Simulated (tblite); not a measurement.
**Run report: C4H9NOSi2 (charge +1), geometry relaxation (part 1 of 4)**

System: C4H9NOSi2, charge +1, multiplicity 2, SMILES O=C[C+]=[C][SiH2]NC[SiH3].
Method: GFN2-xTB geometry optimisation, gas phase (tblite 0.8.0).

It belongs to a series of runs on one base structure; here: electron removed.

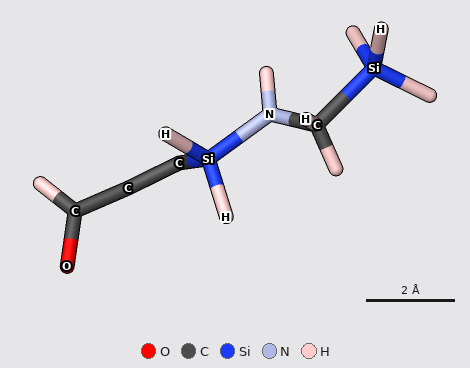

Fig. 1: The starting structure (stick view, seen at an oblique angle).

Input file:
```
{"job": {"kind": "relax", "xc": "GFN2-xTB", "basis": "xTB"}, "charge": 1, "multiplicity": 2}
O      5.230800     0.270000     1.255600
C      4.551000     0.908100     0.380900
C      3.152400     0.771400     0.348300
C      1.846900     0.914400     0.390300
Si     0.809900    -0.497300    -0.128800
N     -0.844200     0.051700    -0.221700
C     -1.885500    -0.812300     0.095100
Si    -3.481600     0.166600    -0.113200
H      5.082900     1.536700    -0.310300
H      0.852300    -1.641100     0.818200
H      1.197800    -1.024100    -1.453700
H     -1.045900     0.890800    -0.771200
H     -1.996800    -1.673600    -0.605100
H     -1.842800    -1.242500     1.099800
H     -3.106500     1.571400    -0.422200
H     -4.280500    -0.371000    -1.224500
H     -4.247300     0.192700     1.151400
```

The first line tells a small driver script what to run in tblite; the rest is the geometry in Å.

Machine: 1 CPU thread, shared host.

Command:
```bash
OMP_NUM_THREADS=1 python <driver script> task.json out
```

What the program printed:
```
step      E/eV     max force
  0    -625.57363    7.103
  1    -625.58871   13.954
  2    -626.26722    3.658
  3    -626.35933    2.241
  4    -626.47086    1.524
  5    -626.57291    1.028
  6    -626.64517    0.781
  7    -626.67429    0.565
  8    -626.70760    0.518
  9    -626.73648    0.715
 10    -626.76375    0.568
 11    -626.78996    0.412
 12    -626.81334    0.312
 13    -626.83008    0.385
 14    -626.84633    0.336
 15    -626.86714    0.370
 16    -626.89014    1.149
 17    -626.91290    0.429
 18    -626.93385    0.509
 19    -626.95932    0.490
 20    -626.97550    0.440
 21    -626.99397    0.306
 22    -627.00590    0.348
 23    -627.01863    0.272
 24    -627.03000    0.379
 25    -627.04265    0.391
 26    -627.05162    0.272
 27    -627.05906    0.253
 28    -627.06540    0.241
 29    -627.07320    0.219
 30    -627.08169    0.227
 31    -627.08845    0.225
 32    -627.09358    0.182
 33    -627.10012    0.253
 34    -627.10875    0.233
 35    -627.12019    0.327
 36    -627.13386    0.375
 37    -627.14761    0.264
 38    -627.15522    0.221
 39    -627.16387    0.188
 40    -627.17149    0.261
 41    -627.18168    0.410
 42    -627.19560    0.434
 43    -627.21530    0.462
 44    -627.23427    0.378
 45    -627.25414    0.487
 46    -627.26762    0.326
 47    -627.28189    0.305
 48    -627.29679    0.282
 49    -627.31685    0.452
 50    -627.33255    0.540
 51    -627.34317    0.549
 52    -627.36443    0.322
 53    -627.38220    0.297
 54    -627.40549    0.617
 55    -627.41875    0.285
 56    -627.43392    0.399
 57    -627.44832    0.385
 58    -627.46295    0.300
 59    -627.47580    0.353
 60    -627.48957    0.476
 61    -627.50043    0.473
 62    -627.50979    0.322
 63    -627.51825    0.212
 64    -627.52428    0.184
 65    -627.52813    0.211
 66    -627.53087    0.244
 67    -627.53406    0.188
 68    -627.53749    0.161
 69    -627.54052    0.173
 70    -627.54311    0.202
 71    -627.54541    0.173
 72    -627.54747    0.112
 73    -627.54972    0.102
 74    -627.55249    0.124
 75    -627.55576    0.139
 76    -627.55915    0.165
 77    -627.56275    0.201
 78    -627.56576    0.178
 79    -627.56837    0.135
 80    -627.56981    0.106
 81    -627.57113    0.094
 82    -627.57240    0.112
 83    -627.57413    0.124
 84    -627.57632    0.128
 85    -627.57884    0.141
 86    -627.58080    0.143
 87    -627.58206    0.069
 88    -627.58291    0.098
 89    -627.58363    0.071
 90    -627.58431    0.111
 91    -627.58513    0.133
 92    -627.58627    0.137
 93    -627.58767    0.114
 94    -627.58898    0.093
 95    -627.58992    0.076
 96    -627.59055    0.066
 97    -627.59109    0.057
 98    -627.59182    0.078
 99    -627.59292    0.107
100    -627.59418    0.103
101    -627.59536    0.080
102    -627.59635    0.076
103    -627.59708    0.073
104    -627.59763    0.084
105    -627.59809    0.055
106    -627.59857    0.070
107    -627.59915    0.114
108    -627.59980    0.092
109    -627.60045    0.103
110    -627.60099    0.063
111    -627.60143    0.056
112    -627.60190    0.060
113    -627.60244    0.065
114    -627.60291    0.069
115    -627.60331    0.059
116    -627.60372    0.066
117    -627.60423    0.070
118    -627.60477    0.063
119    -627.60525    0.055
120    -627.60577    0.063
121    -627.60650    0.081
122    -627.60743    0.109
123    -627.60825    0.080
124    -627.60878    0.069
125    -627.60923    0.058
126    -627.60977    0.062
127    -627.61055    0.062
128    -627.61130    0.047
129    -627.61173    0.036
130    -627.61194    0.039
131    -627.61210    0.040
132    -627.61230    0.036
133    -627.61269    0.041
134    -627.61323    0.051
135    -627.61372    0.064
136    -627.61426    0.062
137    -627.61470    0.052
138    -627.61506    0.037
139    -627.61530    0.039
140    -627.61550    0.046
141    -627.61576    0.057
142    -627.61622    0.083
143    -627.61700    0.082
144    -627.61793    0.104
145    -627.61863    0.079
146    -627.61933    0.046
147    -627.61968    0.040
148    -627.61998    0.036
149    -627.62046    0.042
150    -627.62108    0.066
151    -627.62175    0.058
152    -627.62246    0.109
153    -627.62296    0.071
154    -627.62339    0.043
155    -627.62352    0.032
156    -627.62363    0.027
157    -627.62392    0.038
158    -627.62417    0.049
159    -627.62451    0.049
160    -627.62472    0.039
161    -627.62485    0.021
162    -627.62493    0.021
163    -627.62498    0.016
164    -627.62502    0.017
165    -627.62505    0.012
166    -627.62507    0.011
167    -627.62510    0.011
168    -627.62513    0.012
169    -627.62516    0.015
170    -627.62520    0.015
171    -627.62525    0.013
172    -627.62529    0.016
173    -627.62534    0.015
174    -627.62539    0.022
175    -627.62548    0.032
176    -627.62561    0.034
177    -627.62580    0.044
178    -627.62605    0.055
179    -627.62636    0.052
180    -627.62666    0.040
181    -627.62691    0.044
182    -627.62705    0.033
183    -627.62716    0.048
184    -627.62730    0.037
185    -627.62752    0.059
186    -627.62792    0.070
187    -627.62846    0.118
188    -627.62910    0.084
189    -627.62931    0.351
190    -627.63039    0.090
191    -627.63114    0.070
192    -627.63058    0.628
193    -627.63258    0.133
194    -627.63320    0.064
195    -627.63165    0.674
196    -627.63393    0.061
197    -627.63431    0.078
198    -627.63351    0.612
199    -627.63514    0.065
200    -627.63546    0.085
201    -627.63572    0.306
202    -627.63622    0.101
203    -627.63647    0.066
204    -627.63730    0.235
205    -627.63804    0.063
206    -627.63906    0.086
207    -627.63586    0.855
208    -627.64049    0.169
209    -627.64147    0.138
210    -627.64294    0.218
211    -627.64419    0.263
212    -627.64650    0.217
213    -627.64793    0.316
214    -627.64671    0.408
215    -627.64950    0.170
216    -627.65008    0.255
217    -627.65129    0.344
218    -627.65270    0.135
219    -627.65406    0.286
220    -627.65519    0.265
221    -627.65669    0.137
222    -627.65015    0.927
223    -627.65799    0.169
224    -627.65798    0.207
225    -627.65966    0.118
226    -627.66070    0.167
227    -627.66147    0.260
228    -627.66300    0.185
229    -627.66403    0.091
230    -627.66463    0.277
231    -627.66534    0.112
232    -627.66638    0.076
233    -627.66781    0.228
234    -627.66909    0.141
235    -627.67016    0.106
236    -627.67080    0.353
237    -627.67175    0.064
238    -627.67260    0.097
239    -627.67353    0.214
240    -627.67437    0.177
241    -627.67512    0.157
242    -627.67556    0.049
243    -627.67567    0.224
244    -627.67610    0.066
245    -627.67642    0.056
246    -627.67711    0.061
247    -627.67776    0.165
248    -627.67834    0.085
249    -627.67948    0.086
250    -627.68095    0.102
251    -627.68272    0.121
252    -627.67977    0.817
253    -627.68570    0.251
254    -627.68768    0.088
255    -627.68990    0.336
256    -627.69186    0.322
257    -627.69499    0.162
258    -627.69573    0.495
259    -627.69811    0.225
260    -627.70038    0.091
261    -627.70136    0.203
262    -627.70237    0.097
263    -627.70375    0.103
264    -627.70455    0.068
265    -627.70514    0.119
266    -627.70532    0.077
267    -627.70559    0.048
268    -627.70575    0.076
269    -627.70593    0.071
270    -627.70603    0.057
271    -627.70613    0.040
272    -627.70626    0.032
273    -627.70638    0.024
274    -627.70649    0.024
275    -627.70659    0.017
276    -627.70666    0.029
277    -627.70672    0.012
278    -627.70676    0.026
279    -627.70679    0.013
280    -627.70681    0.015
281    -627.70684    0.012
282    -627.70687    0.016
283    -627.70692    0.017
284    -627.70695    0.018
285    -627.70699    0.019
286    -627.70703    0.018
287    -627.70708    0.025
288    -627.70714    0.028
289    -627.70721    0.021
290    -627.70726    0.016
291    -627.70730    0.012
292    -627.70732    0.014
293    -627.70734    0.018
294    -627.70735    0.016
295    -627.70737    0.013
296    -627.70740    0.008
```

Trajectory as extended XYZ (Å, eV, eV/Å), 48 of the 297 frames kept, from step=0 to step=296:
```
17
Properties=species:S:1:pos:R:3:forces:R:3 step=0 energy=-625.57363
O     5.2308    0.2700    1.2556   -2.1950   2.0910  -3.0430
C     4.5510    0.9081    0.3809    2.2410  -2.6490   4.0440
C     3.1524    0.7714    0.3483   -6.0380   1.5620   0.0550
C     1.8469    0.9144    0.3903    7.0220  -0.9540  -0.4850
Si    0.8099   -0.4973   -0.1288   -0.4940  -1.1040   0.3390
N    -0.8442    0.0517   -0.2217    1.0070   0.1650   0.0400
C    -1.8855   -0.8123    0.0951   -0.4350  -0.8550  -0.2410
Si   -3.4816    0.1666   -0.1132   -2.1190   1.2550  -0.2240
H     5.0829    1.5367   -0.3103    0.0300   0.4420  -0.5760
H     0.8523   -1.6411    0.8182   -0.0820   0.4370  -0.1450
H     1.1978   -1.0241   -1.4537   -0.0890   0.2480   0.0030
H    -1.0459    0.8908   -0.7712   -0.0820  -0.5480   0.0520
H    -1.9968   -1.6736   -0.6051    0.0920   0.4550   0.2210
H    -1.8428   -1.2425    1.0998    0.6490  -0.0070  -0.1150
H    -3.1065    1.5714   -0.4222    0.0150  -0.3270   0.0340
H    -4.2805   -0.3710   -1.2245    0.1940  -0.0080   0.1520
H    -4.2473    0.1927    1.1514    0.2830  -0.2020  -0.1120
17
Properties=species:S:1:pos:R:3:forces:R:3 step=6 energy=-626.64517
O     5.2235    0.2674    1.2328    0.4920  -0.3670   0.4830
C     4.5887    0.9130    0.4687    0.0710   0.5990  -0.3900
C     3.1824    0.9134    0.3609   -0.3740   0.0580   0.2670
C     1.9780    0.7743    0.3110    0.3580  -0.0420  -0.1640
Si    0.7968   -0.5593   -0.1135   -0.2310  -0.2410  -0.1270
N    -0.8308    0.0265   -0.1987   -0.0970   0.0320  -0.0520
C    -1.9381   -0.7950    0.0881   -0.0480  -0.0340   0.1210
Si   -3.6256    0.2492   -0.1220    0.3120  -0.2820   0.0700
H     5.0322    1.5408   -0.3253    0.3050   0.1450  -0.0900
H     0.8444   -1.6275    0.8491   -0.0510  -0.2180   0.3350
H     1.1904   -0.9895   -1.4565   -0.0360   0.0230  -0.1670
H    -1.0441    0.8262   -0.7775    0.0920  -0.0120  -0.2090
H    -1.9994   -1.6393   -0.6127   -0.2880   0.2440  -0.0450
H    -1.7715   -1.2418    1.0737   -0.1330  -0.0300  -0.0720
H    -3.1002    1.5738   -0.4296   -0.0600   0.1790  -0.0630
H    -4.2894   -0.3868   -1.2430   -0.1690  -0.0040  -0.0900
H    -4.2442    0.1665    1.1835   -0.1460  -0.0480   0.1910
17
Properties=species:S:1:pos:R:3:forces:R:3 step=13 energy=-626.83008
O     5.2942    0.3159    1.2313    0.2390  -0.0820   0.2910
C     4.6567    1.0006    0.4945    0.0620   0.1530  -0.1190
C     3.2288    0.9793    0.4522    0.0600  -0.1090  -0.3060
C     2.0907    0.6325    0.2173    0.1040  -0.0260   0.1880
Si    0.7960   -0.6476   -0.1054    0.0410   0.1080  -0.0880
N    -0.8268    0.0088   -0.2194    0.0110  -0.1720  -0.0060
C    -1.9548   -0.7712    0.0986   -0.0590  -0.0050  -0.0640
Si   -3.6469    0.2466   -0.0916   -0.0230   0.0440   0.0290
H     5.1373    1.5919   -0.3132   -0.1570   0.1460   0.0720
H     0.8010   -1.6596    0.9463   -0.0710   0.0680  -0.1120
H     1.1444   -0.9793   -1.5064   -0.1150  -0.1240   0.1420
H    -1.0070    0.7676   -0.8720    0.0790  -0.2410   0.0080
H    -2.1386   -1.5480   -0.6538    0.0120   0.0310   0.0050
H    -1.8084   -1.2724    1.0614    0.0030   0.0860  -0.1970
H    -3.1599    1.5753   -0.4391   -0.0060   0.1720   0.0000
H    -4.3374   -0.3618   -1.2214   -0.0940  -0.0120   0.0280
H    -4.2763    0.1334    1.2098   -0.0860  -0.0380   0.1270
17
Properties=species:S:1:pos:R:3:forces:R:3 step=19 energy=-626.95932
O     5.4185    0.4421    1.2944    0.1080   0.0840   0.0600
C     4.7689    1.0741    0.5204   -0.1220   0.2120  -0.1880
C     3.3420    0.9352    0.3971    0.4660  -0.1510   0.0030
C     2.2322    0.4852    0.2400   -0.4120  -0.0920  -0.0630
Si    0.8315   -0.6784   -0.1008   -0.0970  -0.0860  -0.0380
N    -0.8165   -0.0677   -0.2624   -0.0080   0.1170  -0.0340
C    -1.9883   -0.7570    0.0592   -0.0120  -0.0220   0.0190
Si   -3.6821    0.2910   -0.0374   -0.3190   0.2380  -0.0790
H     5.2063    1.7475   -0.2513   -0.0330  -0.0350   0.1960
H     0.7192   -1.6521    0.9672    0.0430  -0.0900   0.0790
H     1.0452   -1.0691   -1.5077    0.1240  -0.0680   0.0870
H    -0.9322    0.6136   -0.9991   -0.1280   0.0500  -0.1560
H    -2.2761   -1.4705   -0.7159    0.1190  -0.1400  -0.0960
H    -1.8701   -1.2892    0.9996    0.0620  -0.0480  -0.0060
H    -3.2421    1.6397   -0.4277   -0.0180  -0.1330   0.1610
H    -4.4299   -0.3223   -1.1475    0.0560   0.0990   0.1710
H    -4.3334    0.0900    1.2608    0.1720   0.0660  -0.1150
17
Properties=species:S:1:pos:R:3:forces:R:3 step=25 energy=-627.04265
O     5.5014    0.5738    1.3360   -0.1240   0.0710   0.0150
C     4.8054    1.1208    0.5315    0.0110  -0.2060   0.0370
C     3.4129    0.8005    0.3359   -0.0660  -0.0030   0.0800
C     2.2687    0.4089    0.2356    0.0620  -0.0720  -0.1050
Si    0.8137   -0.7109   -0.0915   -0.0450   0.0570   0.1100
N    -0.8376   -0.0668   -0.3077    0.0650  -0.0350  -0.0880
C    -2.0122   -0.7569    0.0129    0.0340   0.0000  -0.0330
Si   -3.7366    0.3480   -0.0190    0.3310  -0.2050   0.0310
H     5.2181    1.8597   -0.1784   -0.1690   0.1270  -0.0610
H     0.6923   -1.6771    0.9934   -0.0290   0.0770  -0.0150
H     1.0560   -1.1607   -1.4688    0.0790  -0.0690  -0.0210
H    -0.9526    0.5383   -1.1120    0.0100   0.0270  -0.0310
H    -2.2867   -1.4730   -0.7671   -0.0630   0.0460  -0.0510
H    -1.8773   -1.2981    0.9460   -0.0570   0.0270   0.0400
H    -3.2697    1.6853   -0.3600    0.0240   0.0730   0.0540
H    -4.4936   -0.2816   -1.0902   -0.0920   0.0270  -0.0970
H    -4.3090    0.1019    1.2923    0.0280   0.0590   0.1340
17
Properties=species:S:1:pos:R:3:forces:R:3 step=31 energy=-627.08845
O     5.5238    0.6666    1.3773    0.0180  -0.0240  -0.0610
C     4.8057    1.1274    0.5426   -0.1120   0.1520   0.1220
C     3.4470    0.7162    0.3210   -0.0880  -0.0210   0.0210
C     2.3075    0.3296    0.1836   -0.0650   0.0260   0.0320
Si    0.8000   -0.7269   -0.0850    0.0730  -0.0730  -0.0680
N    -0.8314   -0.0883   -0.3769   -0.0360  -0.0240   0.0050
C    -2.0109   -0.7617   -0.0317   -0.0240  -0.0040  -0.0320
Si   -3.7033    0.3397    0.0024   -0.0610   0.0810   0.0610
H     5.1210    1.9426   -0.1393    0.0130  -0.0350  -0.0390
H     0.6537   -1.6578    1.0203   -0.0710   0.0510   0.0890
H     1.0978   -1.2444   -1.4250    0.0130  -0.1000  -0.1120
H    -0.9550    0.5003   -1.1927    0.0910   0.0030  -0.0030
H    -2.3116   -1.4609   -0.8185   -0.0040  -0.0370   0.0320
H    -1.8914   -1.2913    0.9117    0.0510  -0.0350  -0.0880
H    -3.2752    1.7028   -0.2811    0.1010   0.0650  -0.0220
H    -4.5375   -0.2202   -1.0581    0.0350   0.0180   0.0110
H    -4.2472    0.1384    1.3383    0.0660  -0.0410   0.0520
17
Properties=species:S:1:pos:R:3:forces:R:3 step=38 energy=-627.15522
O     5.5152    0.7915    1.3882   -0.0790   0.0150   0.0100
C     4.7188    1.1904    0.5936    0.0950  -0.0420  -0.0710
C     3.4128    0.6418    0.3652   -0.0880   0.1870  -0.0170
C     2.2902    0.2463    0.1426    0.0080   0.0010   0.0300
Si    0.8081   -0.8346   -0.1415   -0.0180  -0.0690  -0.0030
N    -0.7964   -0.1566   -0.4869   -0.1040  -0.0440  -0.0220
C    -2.0000   -0.7730   -0.1217   -0.0050  -0.0440   0.0270
Si   -3.6494    0.3931    0.0686   -0.0360   0.0940   0.0000
H     4.9411    2.0321   -0.0982   -0.0510  -0.0040   0.0480
H     0.5367   -1.5432    1.1008    0.0480  -0.1140  -0.0200
H     1.1560   -1.4556   -1.4377   -0.0810  -0.0330   0.1750
H    -0.8703    0.4537   -1.2910   -0.0830  -0.0490  -0.0610
H    -2.3724   -1.4679   -0.8820    0.0420   0.1360  -0.0840
H    -1.8749   -1.3197    0.8102    0.1030  -0.0430  -0.0160
H    -3.1858    1.7565   -0.1847    0.0610  -0.0390   0.0010
H    -4.5501   -0.0965   -0.9852    0.1070   0.0670   0.1820
H    -4.0865    0.1538    1.4488    0.0800  -0.0200  -0.1780
```

Cost: the GFN2-xTB geometry optimisation behind this (17 atoms in its input) took 2.2 s on one thread of Arm Neoverse V2, with a peak memory of 0.18 GiB. The machine was shared with other jobs.
